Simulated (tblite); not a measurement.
**Run report: CH3SZn, molecular dynamics**

- system: CH3SZn, multiplicity 2
- method: IPEA1-xTB, R-SCC (tblite 0.8.0)

The geometry comes from this level: GFN2-xTB.

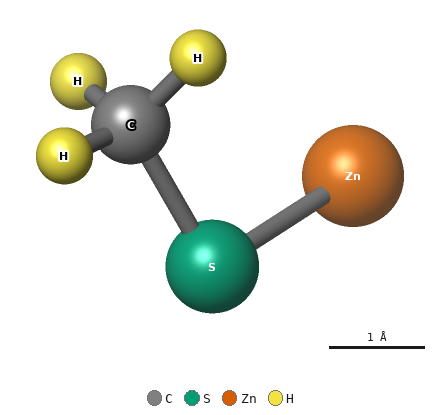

*The structure as given in the input (ball-and-stick view, seen at a tilt). Sticks mark near contacts.*

**Input file (job.py)**
```python
# IPEA1-xTB molecular dynamics with ASE
import json
import numpy as np
from ase.io import read
from tblite.ase import TBLite
from ase.units import Hartree
from ase.units import Debye
from ase import units
from ase.md.velocitydistribution import MaxwellBoltzmannDistribution, Stationary, ZeroRotation
from ase.md.verlet import VelocityVerlet

mol = read("input.xyz")
start = mol.get_positions()

mol.calc = TBLite(method="IPEA1-xTB", charge=0, multiplicity=2, verbosity=0)
MaxwellBoltzmannDistribution(mol, temperature_K=300, rng=np.random.default_rng(338))
Stationary(mol)
ZeroRotation(mol)
dyn = VelocityVerlet(mol, timestep=0.5 * units.fs, trajectory="md.traj", logfile="-", loginterval=6)
dyn.run(120)
print(f"Energy: {mol.get_potential_energy() / Hartree:.6f} Eh")
print(f"Dipole: {np.linalg.norm(mol.get_dipole_moment()) / Debye:.4f} D")
print("Charges:", np.round(mol.get_charges(), 4))
print("Final positions (angstrom):")
for a in mol:
    print(f"{a.symbol:<2} {a.x:12.6f} {a.y:12.6f} {a.z:12.6f}")
json.dump(dict(energy=mol.get_potential_energy(), forces=mol.get_forces().tolist(), dipole=mol.get_dipole_moment().tolist(), charges=mol.get_charges().tolist(),
               symbols=mol.get_chemical_symbols(), start=start.tolist(), final=mol.positions.tolist()), open("results.json", "w"))
```

**File input.xyz**
```
6

C     -0.401150     0.362140    -0.340210
S     -0.176520    -1.322240     0.296270
Zn     1.972820    -1.085890     1.464880
H     -1.337700     0.353510    -0.890950
H      0.412500     0.622850    -1.012210
H     -0.469960     1.069630     0.482230
```

Command:
```bash
python job.py
```

**What the program printed**
```
Time[ps]      Etot[eV]     Epot[eV]     Ekin[eV]    T[K]
0.0000        -232.4149    -232.5933       0.1784   230.0
0.0030        -232.4143    -232.5309       0.1166   150.4
0.0060        -232.4142    -232.4899       0.0757    97.6
0.0090        -232.4148    -232.4959       0.0811   104.6
0.0120        -232.4141    -232.4575       0.0434    56.0
0.0150        -232.4144    -232.4538       0.0395    50.9
0.0180        -232.4146    -232.4676       0.0530    68.3
0.0210        -232.4140    -232.4529       0.0388    50.1
0.0240        -232.4146    -232.4682       0.0536    69.1
0.0270        -232.4144    -232.4689       0.0545    70.2
0.0300        -232.4141    -232.4841       0.0700    90.3
0.0330        -232.4148    -232.5345       0.1197   154.4
0.0360        -232.4142    -232.5406       0.1264   163.0
0.0390        -232.4143    -232.5760       0.1617   208.5
0.0420        -232.4149    -232.6249       0.2100   270.8
0.0450        -232.4141    -232.6113       0.1972   254.3
0.0480        -232.4145    -232.6392       0.2247   289.7
0.0510        -232.4148    -232.6550       0.2402   309.7
0.0540        -232.4141    -232.6193       0.2053   264.7
0.0570        -232.4147    -232.6281       0.2134   275.1
0.0600        -232.4146    -232.5998       0.1852   238.7
Energy: -8.547885 Eh
Dipole: 1.9304 D
Charges: [-0.0362 -0.245   0.1712  0.0433  0.0339  0.0328]
Final positions (angstrom):
C     -0.308303     0.340377    -0.284789
S     -0.024959    -1.317253     0.387642
Zn     1.877961    -1.083446     1.407356
H     -1.203760     0.260433    -0.888846
H      0.520424     0.685983    -0.876794
H     -0.485965     1.041750     0.509297
```

**Trajectory as extended XYZ (Å, eV, eV/Å), 21 frames, from step=0 to step=120**
```
6
Properties=species:S:1:pos:R:3:forces:R:3 step=0 time_fs=0.0 energy=-232.59325 temperature=230.0
C    -0.4012    0.3621   -0.3402   -0.1082  -0.1904  -0.0045
S    -0.1765   -1.3222    0.2963    0.8452   0.3014   0.3968
Zn    1.9728   -1.0859    1.4649   -0.8149  -0.1269  -0.4317
H    -1.3377    0.3535   -0.8910   -0.0439  -0.0325  -0.0156
H     0.4125    0.6229   -1.0122    0.0909   0.0099  -0.0220
H    -0.4700    1.0696    0.4822    0.0310   0.0384   0.0770
6
Properties=species:S:1:pos:R:3:forces:R:3 step=6 time_fs=3.0 energy=-232.53088 temperature=150.4
C    -0.3966    0.3780   -0.3371   -0.4561  -1.5260  -0.3114
S    -0.1926   -1.3319    0.2896    0.8401   0.5977   0.3836
Zn    1.9794   -1.0835    1.4679   -0.9033  -0.1462  -0.4777
H    -1.3140    0.3739   -0.9151   -0.2605  -0.0173   0.0589
H     0.4128    0.5838   -1.0054    0.7657   0.3824  -0.3639
H    -0.4644    1.0537    0.4832    0.0140   0.7095   0.7105
6
Properties=species:S:1:pos:R:3:forces:R:3 step=12 time_fs=6.0 energy=-232.48990 temperature=97.6
C    -0.3944    0.3846   -0.3358    0.5304  -0.4497   0.0072
S    -0.2064   -1.3400    0.2839    0.8382   0.8574   0.3610
Zn    1.9848   -1.0814    1.4702   -0.9608  -0.1640  -0.5055
H    -1.3081    0.3933   -0.9324    0.0730   0.0484   0.3076
H     0.4608    0.5733   -1.0168   -0.6094   0.2109   0.7322
H    -0.4564    1.0821    0.5248    0.1286  -0.5030  -0.9025
6
Properties=species:S:1:pos:R:3:forces:R:3 step=18 time_fs=9.0 energy=-232.49592 temperature=104.6
C    -0.3891    0.3869   -0.3346    0.3379  -0.8246   0.1027
S    -0.2179   -1.3458    0.2792    0.8829   0.9698   0.3644
Zn    1.9889   -1.0794    1.4719   -1.0130  -0.1786  -0.5302
H    -1.2998    0.4159   -0.9269   -0.0346  -0.0090   0.1176
H     0.4715    0.5823   -0.9789   -0.1661   0.1862   0.1497
H    -0.4393    1.0803    0.5077   -0.0071  -0.1437  -0.2042
6
Properties=species:S:1:pos:R:3:forces:R:3 step=24 time_fs=12.0 energy=-232.45750 temperature=56.0
C    -0.3819    0.3830   -0.3329   -0.2727  -1.3507   0.0472
S    -0.2270   -1.3489    0.2755    0.9598   0.9505   0.3776
Zn    1.9917   -1.0777    1.4728   -1.0507  -0.1901  -0.5471
H    -1.2946    0.4374   -0.9118   -0.1417  -0.1108  -0.1473
H     0.4730    0.6077   -0.9319    0.6923   0.1378  -0.7599
H    -0.4233    1.0705    0.4794   -0.1870   0.5633   1.0295
6
Properties=species:S:1:pos:R:3:forces:R:3 step=30 time_fs=15.0 energy=-232.45385 temperature=50.9
C    -0.3753    0.3712   -0.3303    0.5940   0.5874   0.4886
S    -0.2335   -1.3496    0.2729    1.0389   0.8262   0.3846
Zn    1.9931   -1.0762    1.4731   -1.0603  -0.1996  -0.5488
H    -1.2972    0.4498   -0.9061    0.2419  -0.1547  -0.0230
H     0.5129    0.6406   -0.9339   -0.7152  -0.3571   0.1428
H    -0.4211    1.0908    0.5148   -0.0991  -0.7024  -0.4442
6
Properties=species:S:1:pos:R:3:forces:R:3 step=36 time_fs=18.0 energy=-232.46760 temperature=68.3
C    -0.3654    0.3623   -0.3246    0.2305   0.6525   0.3808
S    -0.2371   -1.3480    0.2712    1.1293   0.5187   0.4339
Zn    1.9930   -1.0750    1.4726   -1.0659  -0.2063  -0.5501
H    -1.2832    0.4490   -0.9039    0.1232  -0.1781  -0.0508
H     0.5062    0.6471   -0.9323   -0.3885  -0.3337   0.0850
H    -0.4276    1.0635    0.5262   -0.0286  -0.4531  -0.2988
6
Properties=species:S:1:pos:R:3:forces:R:3 step=42 time_fs=21.0 energy=-232.45288 temperature=50.1
C    -0.3543    0.3571   -0.3165   -0.7954  -0.6248  -0.2277
S    -0.2378   -1.3450    0.2708    1.2114   0.0904   0.5190
Zn    1.9916   -1.0741    1.4714   -1.0651  -0.2107  -0.5491
H    -1.2607    0.4333   -0.9065   -0.2360  -0.1428  -0.1233
H     0.4755    0.6285   -0.9292    0.9302   0.1051  -0.5624
H    -0.4376    1.0063    0.5225   -0.0451   0.7828   0.9435
6
Properties=species:S:1:pos:R:3:forces:R:3 step=48 time_fs=24.0 energy=-232.46818 temperature=69.1
C    -0.3478    0.3493   -0.3095   -0.1765   0.5435  -0.1597
S    -0.2351   -1.3418    0.2718    1.2517  -0.2815   0.6126
Zn    1.9888   -1.0735    1.4694   -1.0385  -0.2142  -0.5334
H    -1.2530    0.4061   -0.9166    0.0221   0.0104   0.1644
H     0.5018    0.6132   -0.9582   -0.2446  -0.0491   0.5334
H    -0.4491    0.9974    0.5736    0.1857  -0.0092  -0.6174
6
Properties=species:S:1:pos:R:3:forces:R:3 step=54 time_fs=27.0 energy=-232.46887 temperature=70.2
C    -0.3429    0.3446   -0.3038   -0.0434   0.6834  -0.1349
S    -0.2291   -1.3394    0.2744    1.2501  -0.5505   0.7324
Zn    1.9845   -1.0731    1.4667   -1.0059  -0.2147  -0.5143
H    -1.2458    0.3798   -0.9149    0.0355   0.1524   0.1600
H     0.5166    0.5960   -0.9505   -0.4149   0.0277   0.6021
H    -0.4465    0.9949    0.5841    0.1786  -0.0983  -0.8453
6
Properties=species:S:1:pos:R:3:forces:R:3 step=60 time_fs=30.0 energy=-232.48409 temperature=90.3
C    -0.3389    0.3439   -0.2993   -0.6988  -0.5139  -0.4234
S    -0.2197   -1.3383    0.2790    1.1945  -0.6435   0.8406
Zn    1.9789   -1.0731    1.4634   -0.9686  -0.2106  -0.4931
H    -1.2379    0.3657   -0.9021   -0.2220   0.1786  -0.1530
H     0.5081    0.5834   -0.9017    0.8173   0.3296  -0.5869
H    -0.4311    0.9933    0.5381   -0.1223   0.8598   0.8157
6
Properties=species:S:1:pos:R:3:forces:R:3 step=66 time_fs=33.0 energy=-232.53448 temperature=154.4
C    -0.3388    0.3414   -0.2973    0.1429   0.7291  -0.0563
S    -0.2071   -1.3390    0.2859    1.0630  -0.4613   0.8412
Zn    1.9721   -1.0733    1.4594   -0.8997  -0.2023  -0.4546
H    -1.2440    0.3667   -0.8991    0.1150   0.1610  -0.0925
H     0.5480    0.5934   -0.8876   -0.3263  -0.0051  -0.0828
H    -0.4231    1.0470    0.5376   -0.0949  -0.2213  -0.1550
6
Properties=species:S:1:pos:R:3:forces:R:3 step=72 time_fs=36.0 energy=-232.54065 temperature=163.0
C    -0.3380    0.3435   -0.2959    0.5595   1.3072   0.0754
S    -0.1916   -1.3409    0.2950    0.8880  -0.1334   0.7242
Zn    1.9641   -1.0737    1.4548   -0.8145  -0.1874  -0.4093
H    -1.2418    0.3809   -0.9042    0.2563   0.0369  -0.0219
H     0.5665    0.6045   -0.8840   -0.8353  -0.1949   0.1761
H    -0.4234    1.0869    0.5305   -0.0540  -0.8284  -0.5445
6
Properties=species:S:1:pos:R:3:forces:R:3 step=78 time_fs=39.0 energy=-232.57598 temperature=208.5
C    -0.3341    0.3535   -0.2944   -0.3396  -0.4177  -0.3390
S    -0.1737   -1.3431    0.3061    0.7050   0.2081   0.5257
Zn    1.9549   -1.0744    1.4497   -0.7206  -0.1663  -0.3623
H    -1.2223    0.3976   -0.9131   -0.1567  -0.1577  -0.1578
H     0.5300    0.6031   -0.8746    0.6825   0.1376  -0.6563
H    -0.4299    1.0705    0.4926   -0.1706   0.3959   0.9897
6
Properties=species:S:1:pos:R:3:forces:R:3 step=84 time_fs=42.0 energy=-232.62486 temperature=270.8
C    -0.3317    0.3620   -0.2949    0.0306  -0.1716  -0.2920
S    -0.1539   -1.3448    0.3186    0.5079   0.5442   0.2541
Zn    1.9448   -1.0754    1.4441   -0.5861  -0.1415  -0.2940
H    -1.2121    0.4018   -0.9322   -0.1017  -0.2175   0.0996
H     0.5332    0.6097   -0.9079    0.1047   0.0628   0.0696
H    -0.4481    1.0726    0.5191    0.0447  -0.0763   0.1627
6
Properties=species:S:1:pos:R:3:forces:R:3 step=90 time_fs=45.0 energy=-232.61133 temperature=254.3
C    -0.3292    0.3692   -0.2974    0.4294   0.1828   0.0226
S    -0.1328   -1.3451    0.3317    0.3194   0.7680  -0.0129
Zn    1.9340   -1.0765    1.4381   -0.4174  -0.1134  -0.2072
H    -1.2098    0.3882   -0.9429    0.0569  -0.1539   0.3326
H     0.5457    0.6218   -0.9361   -0.6340  -0.0519   0.7947
H    -0.4628    1.0689    0.5590    0.2457  -0.6315  -0.9298
6
Properties=species:S:1:pos:R:3:forces:R:3 step=96 time_fs=48.0 energy=-232.63919 temperature=289.7
C    -0.3243    0.3764   -0.3000   -0.3185  -1.4866  -0.0215
S    -0.1107   -1.3432    0.3449    0.1535   0.8039  -0.2156
Zn    1.9226   -1.0778    1.4318   -0.2236  -0.0811  -0.1068
H    -1.2066    0.3612   -0.9291   -0.2182  -0.0944   0.0596
H     0.5201    0.6329   -0.9098    0.6498   0.2522  -0.2100
H    -0.4602    1.0253    0.5392   -0.0430   0.6060   0.4943
6
Properties=species:S:1:pos:R:3:forces:R:3 step=102 time_fs=51.0 energy=-232.65500 temperature=309.7
C    -0.3210    0.3741   -0.3025   -0.1036  -1.2126   0.3878
S    -0.0882   -1.3393    0.3575   -0.0510   0.7502  -0.3860
Zn    1.9109   -1.0792    1.4254    0.0363  -0.0435   0.0303
H    -1.2181    0.3266   -0.9086   -0.0232   0.0368  -0.0534
H     0.5361    0.6618   -0.8927    0.2333   0.0639  -0.1961
H    -0.4592    1.0218    0.5474   -0.0918   0.4052   0.2175
6
Properties=species:S:1:pos:R:3:forces:R:3 step=108 time_fs=54.0 energy=-232.61933 temperature=264.7
C    -0.3182    0.3638   -0.3021    0.5252   0.2437   0.9589
S    -0.0660   -1.3333    0.3690   -0.3287   0.6090  -0.5222
Zn    1.8993   -1.0806    1.4190    0.3676   0.0008   0.2065
H    -1.2304    0.2952   -0.8917    0.3261   0.1562  -0.0367
H     0.5667    0.6938   -0.8886   -0.9466  -0.4170   0.3641
H    -0.4647    1.0477    0.5680    0.0565  -0.5928  -0.9706
6
Properties=species:S:1:pos:R:3:forces:R:3 step=114 time_fs=57.0 energy=-232.62811 temperature=275.1
C    -0.3126    0.3537   -0.2954   -0.2364  -0.5419   0.5444
S    -0.0446   -1.3257    0.3791   -0.6567   0.3208  -0.5937
Zn    1.8881   -1.0821    1.4129    0.7420   0.0526   0.4057
H    -1.2198    0.2754   -0.8801    0.0446   0.0545  -0.2633
H     0.5353    0.6962   -0.8647    0.2878  -0.1251  -0.4994
H    -0.4685    1.0371    0.5255   -0.1812   0.2391   0.4064
6
Properties=species:S:1:pos:R:3:forces:R:3 step=120 time_fs=60.0 energy=-232.59981 temperature=238.7
C    -0.3083    0.3404   -0.2848   -0.4162  -0.2968  -0.0211
S    -0.0250   -1.3173    0.3876   -1.0560  -0.0405  -0.6512
Zn    1.8780   -1.0835    1.4074    1.1733   0.1065   0.6371
H    -1.2038    0.2604   -0.8889   -0.0586  -0.0511  -0.1804
H     0.5204    0.6860   -0.8768    0.4964  -0.0581  -0.4224
H    -0.4860    1.0417    0.5093   -0.1390   0.3400   0.6380
```

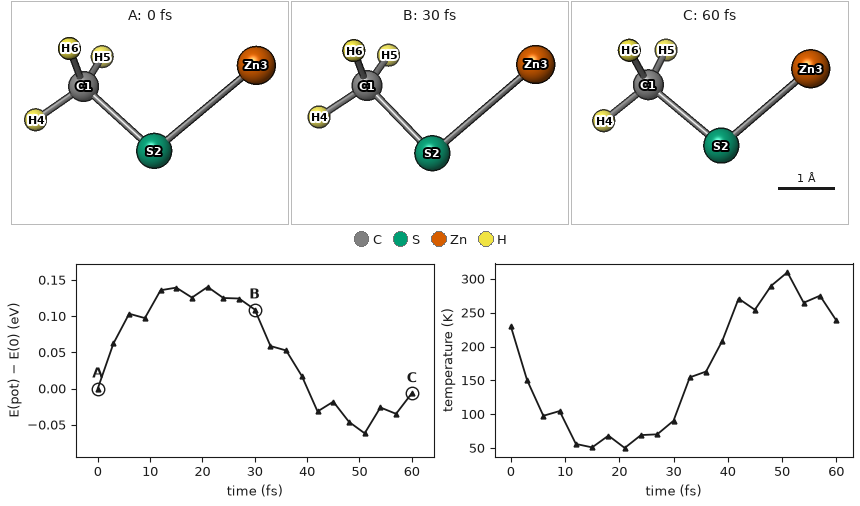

*Frames of the molecular dynamics (ball-and-stick, seen at a tilt) above the curves, on which the letters mark them.*

The trajectory kept here has 21 frames over 60 fs. The temperature starts at 230 K, ranges from 50 to 310 K and averages 229 K over the second half. The potential energy ends 0.007 eV below its first value. After an unweighted best fit of the last frame on the first, the root-mean-square displacement is 0.11 Å, and Zn3 has moved furthest (0.20 Å).

**Summary**

```tsv
quantity	value
outcome	finished
mean temperature over the second half	229 K
trajectory	21 frames kept, 60 fs
potential energy (last step)	−8.547885 hartree
largest force (last step)	1.339 eV/Å
dipole moment (last step)	1.93 D
hardware	1 thread of AMD EPYC (Zen 5), 16 GiB of memory available, shared host
peak memory	0.11 GiB
```

**Notes**

Settings chosen away from the usual ones: time_step. The record of the run, not the program, notes: no spin polarisation. So short a trajectory is not equilibrated.

Timing: the tblite run behind this (6 atoms in its input) took 0.46 s of wall time on one thread of AMD EPYC 9R45 (Zen 5). The machine was shared with other jobs, which can slow a run.
